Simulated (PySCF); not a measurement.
**Changing the system itself: KSi⁺**

Aim: change spin, charge, geometry, field or solvent of KSi⁺, one at a time, and compare with the base run.

The runs use PySCF 2.14.0; method and basis as typed in the scripts.

2 further runs of the same task are left out: 2 that didn't finish.

### Step 1. Where the work starts

KSi⁺: 2 atoms, charge 1, spin multiplicity 1.

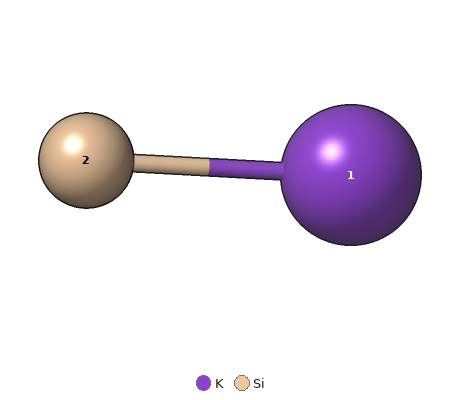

The starting geometry (potassium purple, silicon light orange); atoms are numbered from 1 in the order of the file.

### Step 2. The base run

File input.py:

```python
from pyscf import gto, scf, mp

mol = gto.M(
    atom='K 0 0 0; Si 0 0 2.844',
    basis='crenbl',
    ecp={'K': 'crenbl', 'Si': 'crenbl'},
    charge=1,
    spin=0,
    verbose=4,
)
mf = scf.UHF(mol)
mf.kernel()
mp.MP2(mf).kernel()
mf.dip_moment()
print('orbital energies (hartree):', [e[max(0, n-3):n+3].round(4) for e, n in zip(mf.mo_energy, mol.nelec)])
```

Launch:

```bash
> OMP_NUM_THREADS=1 python input.py
```

Its log is not repeated here.

Base result: E(SCF) = -31.361125 Eh, 8 cycles, E(MP2) − E(SCF) = -0.06233 Eh.

The bond length is a typed value, not an optimised one. The dipole of an ion depends on the origin.

### Step 3. Electric field 0.05 a.u.

Run 1 changes electric field: none → 0.05 a.u.

Edit input.py of step 2 so:

```diff
@@ -11,2 +11,7 @@
 mf = scf.UHF(mol)
+field = 0.05  # electric field along z, atomic units
+h = mf.get_hcore() + field*mol.intor('int1e_r')[2]
+mf.get_hcore = lambda *args: h
+e_nuc = mol.energy_nuc() - field*mol.atom_charges() @ mol.atom_coords()[:, 2]
+mf.energy_nuc = lambda *args: e_nuc
 mf.kernel()
```

Launch:

```bash
> OMP_NUM_THREADS=1 python input.py
```

Standard output:

```text
PySCF version 2.14.0

[INPUT] verbose = 4
[INPUT] num. atoms = 2
[INPUT] num. electrons = 12
[INPUT] charge = 1
[INPUT] spin (= nelec alpha-beta = 2S) = 0
[INPUT] symmetry False subgroup None
[INPUT] Mole.unit = angstrom
[INPUT] Symbol           X                Y                Z      unit          X                Y                Z       unit  Magmom
[INPUT]  1 K      0.000000000000   0.000000000000   0.000000000000 AA    0.000000000000   0.000000000000   0.000000000000 Bohr   0.0
[INPUT]  2 Si     0.000000000000   0.000000000000   2.844000000000 AA    0.000000000000   0.000000000000   5.374381098263 Bohr   0.0

nuclear repulsion = 6.6984457078481
number of shells = 17
number of NR pGTOs = 33
number of NR cGTOs = 33
basis = crenbl
ecp = {'K': 'crenbl', 'Si': 'crenbl'}

******** <class 'pyscf.scf.uhf.UHF'> ********
method = UHF
initial guess = minao
damping factor = 0
level_shift factor = 0
DIIS = <class 'pyscf.scf.diis.CDIIS'>
diis_start_cycle = 1
diis_space = 8
diis_damp = 0
SCF conv_tol = 1e-09
SCF conv_tol_grad = None
SCF max_cycles = 50
direct_scf = True
direct_scf_tol = 1e-13
number electrons alpha = 6  beta = 6
Set gradient conv threshold to 3.16228e-05
init E= 0.70826073977874
[... the frontier-level lines of each cycle are left out ...]
cycle= 1 E= -31.3906121155462  delta_E= -32.1  |g|= 0.854  |ddm|= 3.07
cycle= 2 E= -31.521139050607  delta_E= -0.131  |g|= 0.0972  |ddm|= 1.83
cycle= 3 E= -31.5384139632622  delta_E= -0.0173  |g|= 0.0346  |ddm|= 0.691
cycle= 4 E= -31.5401986396995  delta_E= -0.00178  |g|= 0.00745  |ddm|= 0.17
cycle= 5 E= -31.5403329240052  delta_E= -0.000134  |g|= 0.00155  |ddm|= 0.0919
cycle= 6 E= -31.5403387718177  delta_E= -5.85e-06  |g|= 0.000269  |ddm|= 0.0216
cycle= 7 E= -31.5403391622145  delta_E= -3.9e-07  |g|= 0.000188  |ddm|= 0.00545
cycle= 8 E= -31.5403390991909  delta_E= 6.3e-08  |g|= 0.00017  |ddm|= 0.00034
cycle= 9 E= -31.5403388488081  delta_E= 2.5e-07  |g|= 1.69e-05  |ddm|= 0.00287
cycle= 10 E= -31.5403388495894  delta_E= -7.81e-10  |g|= 6.08e-06  |ddm|= 0.00026
Extra cycle  E= -31.5403388497257  delta_E= -1.36e-10  |g|= 4.3e-06  |ddm|= 4.44e-05
converged SCF energy = -31.5403388497257  <S^2> = 1.8528103e-09  2S+1 = 1

******** <class 'pyscf.mp.ump2.UMP2'> ********
nocc = (np.int64(6), np.int64(6)), nmo = (33, 33)
E(UMP2) = -31.6217327927574  E_corr = -0.0813939430316447
E(SCS-UMP2) = -31.6287137904975  E_corr = -0.0883749407717887
E_corr(same-spin) = -0.0107282202302134
E_corr(oppo-spin) = -0.0706657228014313

WARN: System has nonzero charge 1; the dipole moment is origin-dependent.
Location of origin: [0. 0. 0.]

Dipole moment(X, Y, Z, Debye):  0.00000, -0.00000, 22.91157
orbital energies (hartree): [array([-1.0828, -0.6986, -0.288 , -0.1172, -0.0875, -0.0875]), array([-1.0828, -0.6986, -0.288 , -0.1172, -0.0875, -0.0875])]
```

Run time: 1.4 s. Hardware: 1 thread of AMD EPYC 7R13, shared host.

Outcome: E(SCF) = -31.540339 Eh, 10 cycles, E(MP2) − E(SCF) = -0.08139 Eh.

### Step 4. Triplet

Run 2 changes spin (2S): 0 → 2.

Edit input.py of step 2 so:

```diff
@@ -7,3 +7,3 @@
     charge=1,
-    spin=0,
+    spin=2,
     verbose=4,
```

Launch:

```bash
> OMP_NUM_THREADS=1 python input.py
```

Standard output:

```text
[... 6 set-up lines left out, the same as in an earlier log ...]
[INPUT] spin (= nelec alpha-beta = 2S) = 2
[... 27 set-up lines left out, the same as in an earlier log ...]
number electrons alpha = 7  beta = 5
[... 1 set-up line left out, the same as in an earlier log ...]
init E= 0.704715265164602

[... the frontier-level lines of each cycle are left out ...]

cycle= 1 E= -31.3157109717579  delta_E=  -32  |g|= 0.844  |ddm|= 2.69
cycle= 2 E= -31.4124151309655  delta_E= -0.0967  |g|= 0.0544  |ddm|= 0.601
cycle= 3 E= -31.4179088623449  delta_E= -0.00549  |g|= 0.0197  |ddm|= 0.151
cycle= 4 E= -31.4190211561583  delta_E= -0.00111  |g|= 0.00845  |ddm|= 0.0787
cycle= 5 E= -31.4192873128061  delta_E= -0.000266  |g|= 0.00175  |ddm|= 0.0557
cycle= 6 E= -31.4192956520396  delta_E= -8.34e-06  |g|= 0.000297  |ddm|= 0.00964
cycle= 7 E= -31.4192959045967  delta_E= -2.53e-07  |g|= 0.000102  |ddm|= 0.00119
cycle= 8 E= -31.4192959384844  delta_E= -3.39e-08  |g|= 3.41e-05  |ddm|= 0.00047
cycle= 9 E= -31.4192959417348  delta_E= -3.25e-09  |g|= 4.69e-06  |ddm|= 0.000191
cycle= 10 E= -31.4192959417827  delta_E= -4.8e-11  |g|= 1.02e-06  |ddm|= 2.92e-05
Extra cycle  E= -31.4192959417846  delta_E= -1.89e-12  |g|= 4.77e-07  |ddm|= 3.4e-06
converged SCF energy = -31.4192959417846  <S^2> = 2.000336  2S+1 = 3.000224

******** <class 'pyscf.mp.ump2.UMP2'> ********
nocc = (np.int64(7), np.int64(5)), nmo = (33, 33)
E(UMP2) = -31.47163710354  E_corr = -0.0523411617553286
E(SCS-UMP2) = -31.4741843833446  E_corr = -0.0548884415599898
E_corr(same-spin) = -0.00913956063046673
E_corr(oppo-spin) = -0.0432016011248619

WARN: System has nonzero charge 1; the dipole moment is origin-dependent.
Location of origin: [0. 0. 0.]

Dipole moment(X, Y, Z, Debye): -0.00000,  0.00000,  1.12612
orbital energies (hartree): [array([-0.798 , -0.4729, -0.4654, -0.173 , -0.1262, -0.0366]), array([-1.1544, -1.1534, -0.6382, -0.1354, -0.134 , -0.0962])]
```

Run time: 0.88 s. Hardware: 1 thread of AMD EPYC 7R13, shared host.

This run: E(SCF) = -31.419296 Eh (-1.5829 eV from the base), 10 cycles, E(MP2) − E(SCF) = -0.05234 Eh, ⟨S²⟩ = 2.000.

### Step 5. PCM, ε = 2.27

Run 3 changes solvent: none (gas phase) → PCM, ε = 2.27; step after the SCF: mp2 → analyze.

Edit input.py of step 2 so:

```diff
@@ -1,2 +1,2 @@
-from pyscf import gto, scf, mp
+from pyscf import gto, scf, solvent
 
@@ -11,4 +11,6 @@
 mf = scf.UHF(mol)
+mf = solvent.PCM(mf)
+mf.with_solvent.eps = 2.27
 mf.kernel()
-mp.MP2(mf).kernel()
+mf.mulliken_pop()
 mf.dip_moment()
```

Launch:

```bash
> OMP_NUM_THREADS=1 python input.py
```

Standard output:

```text
[... 20 set-up lines left out, the same as in an earlier log ...]
******** <class 'pyscf.solvent._attach_solvent.PCMUHF'> ********
method = PCMUHF
[... 13 set-up lines left out, the same as in an earlier log ...]
******** <class 'pyscf.solvent.pcm.PCM'> (In testing) ********
[... 1 set-up line left out, the same as in an earlier log ...]
WARN: PCM is an experimental feature. It is still in testing.
Features and APIs may be changed in the future.
[... 1 set-up line left out, the same as in an earlier log ...]
lebedev_order = 29 (302 grids per sphere)
eps = 2.27
frozen = False
[... 1 set-up line left out, the same as in an earlier log ...]
PCM E_diel = -0.00211575302714971
Solvent Energy = -0.00211575302714971
init E= 0.717319639964123
[... the frontier-level lines of each cycle are left out ...]
PCM E_diel = -0.0506591289338809
Solvent Energy = -0.0506591289338809
cycle= 1 E= -31.2924293804854  delta_E=  -32  |g|= 0.845  |ddm|= 2.68
PCM E_diel = -0.0470343423288374
Solvent Energy = -0.0470343423288374
cycle= 2 E= -31.4028045564115  delta_E= -0.11  |g|= 0.0516  |ddm|= 0.714
PCM E_diel = -0.0478365621167587
Solvent Energy = -0.0478365621167587
cycle= 3 E= -31.4082677232835  delta_E= -0.00546  |g|= 0.0174  |ddm|= 0.162
PCM E_diel = -0.0483198260100937
Solvent Energy = -0.0483198260100937
cycle= 4 E= -31.4092912179741  delta_E= -0.00102  |g|= 0.00639  |ddm|= 0.0745
PCM E_diel = -0.0486203834990783
Solvent Energy = -0.0486203834990783
cycle= 5 E= -31.4094770633817  delta_E= -0.000186  |g|= 0.00127  |ddm|= 0.0412
PCM E_diel = -0.04868449161214
Solvent Energy = -0.04868449161214
cycle= 6 E= -31.409482666244  delta_E= -5.6e-06  |g|= 0.000138  |ddm|= 0.00925
PCM E_diel = -0.0486884016642606
Solvent Energy = -0.0486884016642606
cycle= 7 E= -31.4094827063837  delta_E= -4.01e-08  |g|= 2.77e-05  |ddm|= 0.000923
PCM E_diel = -0.0486881930572796
Solvent Energy = -0.0486881930572796
cycle= 8 E= -31.4094827080176  delta_E= -1.63e-09  |g|= 3.83e-06  |ddm|= 0.000193
PCM E_diel = -0.0486883057858958
Solvent Energy = -0.0486883057858958
cycle= 9 E= -31.4094827080501  delta_E= -3.24e-11  |g|= 7.14e-07  |ddm|= 2.89e-05
PCM E_diel = -0.0486883098722181
Solvent Energy = -0.0486883098722181
Extra cycle  E= -31.4094827080513  delta_E= -1.24e-12  |g|= 3.59e-07  |ddm|= 3.81e-06
converged SCF energy = -31.4094827080513  <S^2> = 6.5423222e-12  2S+1 = 1
 ** Mulliken pop       alpha | beta **
pop of  0 K 3s       -0.14647 | -0.14647
pop of  0 K 4s        0.57967 | 0.57967
pop of  0 K 5s        0.56287 | 0.56287
pop of  0 K 6s        0.05385 | 0.05385
pop of  0 K 7s       -0.01831 | -0.01831
pop of  0 K 3px      -0.00522 | -0.00522
pop of  0 K 3py      -0.00522 | -0.00522
pop of  0 K 3pz      -0.00537 | -0.00537
pop of  0 K 4px       0.29354 | 0.29354
pop of  0 K 4py       0.29354 | 0.29354
pop of  0 K 4pz       0.30152 | 0.30152
pop of  0 K 5px       0.42566 | 0.42566
pop of  0 K 5py       0.42566 | 0.42566
pop of  0 K 5pz       0.42756 | 0.42756
pop of  0 K 6px       0.28582 | 0.28582
pop of  0 K 6py       0.28582 | 0.28582
pop of  0 K 6pz       0.27994 | 0.27994
pop of  1 Si 3s       -0.00001 | -0.00001
pop of  1 Si 4s       -0.09630 | -0.09630
pop of  1 Si 5s        0.65312 | 0.65312
pop of  1 Si 6s        0.43930 | 0.43930
pop of  1 Si 3px      -0.00000 | -0.00000
pop of  1 Si 3py      -0.00000 | -0.00000
pop of  1 Si 3pz      -0.00035 | -0.00035
pop of  1 Si 4px      -0.00000 | -0.00000
pop of  1 Si 4py      -0.00000 | -0.00000
pop of  1 Si 4pz      -0.00379 | -0.00379
pop of  1 Si 5px       0.00003 | 0.00003
pop of  1 Si 5py       0.00003 | 0.00003
pop of  1 Si 5pz       0.42669 | 0.42669
pop of  1 Si 6px       0.00017 | 0.00017
pop of  1 Si 6py       0.00017 | 0.00017
pop of  1 Si 6pz       0.54609 | 0.54609
In total             6.00000 | 6.00000
 ** Mulliken atomic charges   ( Nelec_alpha | Nelec_beta ) **
charge of  0K =      0.93027  (     4.03487      4.03487 )
charge of  1Si =      0.06973  (     1.96513      1.96513 )

WARN: System has nonzero charge 1; the dipole moment is origin-dependent.
Location of origin: [0. 0. 0.]

Dipole moment(X, Y, Z, Debye): -0.00000, -0.00000,  0.29057
orbital energies (hartree): [array([-1.053 , -0.6464, -0.3362, -0.0772, -0.0772, -0.0448]), array([-1.053 , -0.6464, -0.3362, -0.0772, -0.0772, -0.0448])]
```

Run time: 1.9 s. Hardware: 1 thread of AMD EPYC 7R13, shared host.

This run: E(SCF) = -31.409483 Eh (-1.3159 eV from the base), 9 cycles.

### Step 6. Electric field 0.2 a.u.

Run 4 changes electric field: none → 0.2 a.u.

Edit input.py of step 2 so:

```diff
@@ -11,2 +11,7 @@
 mf = scf.UHF(mol)
+field = 0.2  # electric field along z, atomic units
+h = mf.get_hcore() + field*mol.intor('int1e_r')[2]
+mf.get_hcore = lambda *args: h
+e_nuc = mol.energy_nuc() - field*mol.atom_charges() @ mol.atom_coords()[:, 2]
+mf.energy_nuc = lambda *args: e_nuc
 mf.kernel()
```

Launch:

```bash
> OMP_NUM_THREADS=1 python input.py
```

Standard output:

```text
[... 36 set-up lines left out, the same as in an earlier log ...]
init E= 0.674736780140911
[... the frontier-level lines of each cycle are left out ...]
cycle= 1 E= -33.500403984127  delta_E= -34.2  |g|= 0.822  |ddm|= 24.1
cycle= 2 E= -33.6644563108038  delta_E= -0.164  |g|= 0.166  |ddm|= 22.9
cycle= 3 E= -33.7187846592409  delta_E= -0.0543  |g|= 0.0865  |ddm|=   13
cycle= 4 E= -33.7438499398456  delta_E= -0.0251  |g|= 0.0241  |ddm|=  6.7
cycle= 5 E= -33.7449903223083  delta_E= -0.00114  |g|= 0.0041  |ddm|= 0.728
cycle= 6 E= -33.7450208472215  delta_E= -3.05e-05  |g|= 0.000773  |ddm|= 0.0691
cycle= 7 E= -33.7450233058907  delta_E= -2.46e-06  |g|= 0.000587  |ddm|= 0.0348
cycle= 8 E= -33.7450245166539  delta_E= -1.21e-06  |g|= 0.00072  |ddm|= 0.0154
cycle= 9 E= -33.745020978347  delta_E= 3.54e-06  |g|= 1.4e-05  |ddm|= 0.0809
cycle= 10 E= -33.7450209783131  delta_E= 3.38e-11  |g|= 1e-06  |ddm|= 0.000993
Extra cycle  E= -33.7450209783146  delta_E= -1.48e-12  |g|= 2.73e-07  |ddm|= 3.13e-05
converged SCF energy = -33.7450209783146  <S^2> = 1.5756285e-12  2S+1 = 1

******** <class 'pyscf.mp.ump2.UMP2'> ********
nocc = (np.int64(6), np.int64(6)), nmo = (33, 33)
E(UMP2) = -33.8148437184981  E_corr = -0.0698227401834716
E(SCS-UMP2) = -33.8208262594126  E_corr = -0.0758052810979487
E_corr(same-spin) = -0.00921000821794289
E_corr(oppo-spin) = -0.0606127319655287

WARN: System has nonzero charge 1; the dipole moment is origin-dependent.
Location of origin: [0. 0. 0.]

Dipole moment(X, Y, Z, Debye):  0.00000,  0.00000, 48.32964
orbital energies (hartree): [array([-1.0803, -0.4416, -0.2725, -0.1236,  0.3805,  0.3805]), array([-1.0803, -0.4416, -0.2725, -0.1236,  0.3805,  0.3805])]
```

It took 1.3 s on 1 thread of AMD EPYC 7R13, shared host.

The electric field (0.2 a.u.) was meant as a poor choice, so the numbers below may not describe KSi⁺ as the base run means it. Outcome: E(SCF) = -33.745021 Eh, 10 cycles, E(MP2) − E(SCF) = -0.06982 Eh.

### Step 7. Electric field -0.01 a.u.

Run 5 changes electric field: none → -0.01 a.u.

Edit input.py of step 2 so:

```diff
@@ -11,2 +11,7 @@
 mf = scf.UHF(mol)
+field = -0.01  # electric field along z, atomic units
+h = mf.get_hcore() + field*mol.intor('int1e_r')[2]
+mf.get_hcore = lambda *args: h
+e_nuc = mol.energy_nuc() - field*mol.atom_charges() @ mol.atom_coords()[:, 2]
+mf.energy_nuc = lambda *args: e_nuc
 mf.kernel()
```

Launch:

```bash
> OMP_NUM_THREADS=1 python input.py
```

Standard output:

```text
[... 36 set-up lines left out, the same as in an earlier log ...]
init E= 0.721670323633799
[... the frontier-level lines of each cycle are left out ...]
cycle= 1 E= -31.2853296294266  delta_E=  -32  |g|= 0.838  |ddm|=  2.7
cycle= 2 E= -31.3582061646408  delta_E= -0.0729  |g|= 0.0415  |ddm|= 0.509
cycle= 3 E= -31.3600669252164  delta_E= -0.00186  |g|= 0.0102  |ddm|= 0.084
cycle= 4 E= -31.36024924203  delta_E= -0.000182  |g|= 0.00302  |ddm|= 0.0302
cycle= 5 E= -31.3602810511066  delta_E= -3.18e-05  |g|= 0.000505  |ddm|= 0.0172
cycle= 6 E= -31.3602817692119  delta_E= -7.18e-07  |g|= 6.05e-05  |ddm|= 0.0032
cycle= 7 E= -31.360281777735  delta_E= -8.52e-09  |g|= 8.79e-06  |ddm|= 0.00046
cycle= 8 E= -31.3602817779176  delta_E= -1.83e-10  |g|= 2.66e-06  |ddm|= 6.55e-05
Extra cycle  E= -31.3602817779349  delta_E= -1.73e-11  |g|= 1.54e-06  |ddm|= 1.04e-05
converged SCF energy = -31.3602817779349  <S^2> = 8.4247276e-11  2S+1 = 1

******** <class 'pyscf.mp.ump2.UMP2'> ********
nocc = (np.int64(6), np.int64(6)), nmo = (33, 33)
E(UMP2) = -31.4220424314017  E_corr = -0.0617606534667972
E(SCS-UMP2) = -31.4269322000267  E_corr = -0.0666504220918363
E_corr(same-spin) = -0.00861041777113888
E_corr(oppo-spin) = -0.0531502356956583

WARN: System has nonzero charge 1; the dipole moment is origin-dependent.
Location of origin: [0. 0. 0.]

Dipole moment(X, Y, Z, Debye):  0.00000, -0.00000, -0.14783
orbital energies (hartree): [array([-1.1459, -0.7769, -0.466 , -0.2114, -0.2114, -0.1194]), array([-1.1459, -0.7769, -0.466 , -0.2114, -0.2114, -0.1194])]
```

It took 0.94 s on 1 thread of AMD EPYC 7R13, shared host.

Outcome: E(SCF) = -31.360282 Eh, 8 cycles, E(MP2) − E(SCF) = -0.06176 Eh.

### Step 8. All runs together

```csv
run,E(SCF) (hartree),from base (eV),cycles,"gap, α spin (eV)",after the SCF
base,-31.361125,0,8,6.85,MP2 correlation -1.696 eV
electric field 0.05 a.u.,-31.540339,not comparable,10,4.65,MP2 correlation -2.215 eV
triplet,-31.419296,-1.5829,10,7.96,MP2 correlation -1.424 eV
"PCM, ε = 2.27",-31.409483,-1.3159,9,7.05,n/a
electric field 0.2 a.u. (poor choice),-33.745021,not comparable,10,4.05,MP2 correlation -1.900 eV
electric field -0.01 a.u.,-31.360282,not comparable,8,6.93,MP2 correlation -1.681 eV
```

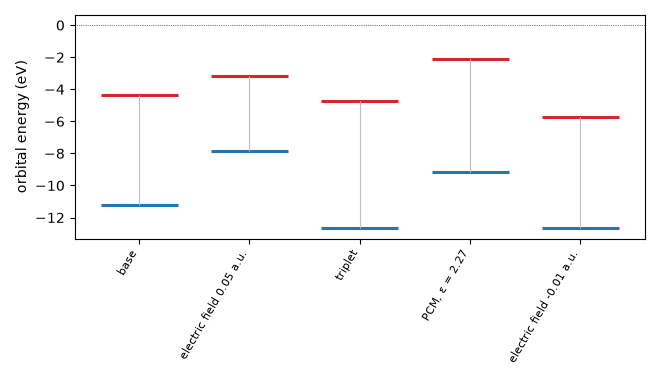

Highest filled (blue) and lowest empty (red) level of each run. Open-shell runs show the α spin alone. Unsound runs are left out.

Of the runs whose energies can be compared, “triplet” moves the SCF energy most (-1.583 eV). The triplet solution found lies 1.58 eV below the base singlet at this geometry and level, so the base is not the lowest spin state. A continuum solvent with ε = 2.27 lowers the energy by 1.316 eV, a large gain because the system is charged. Rows marked «poor choice» come from settings spoiled on purpose.
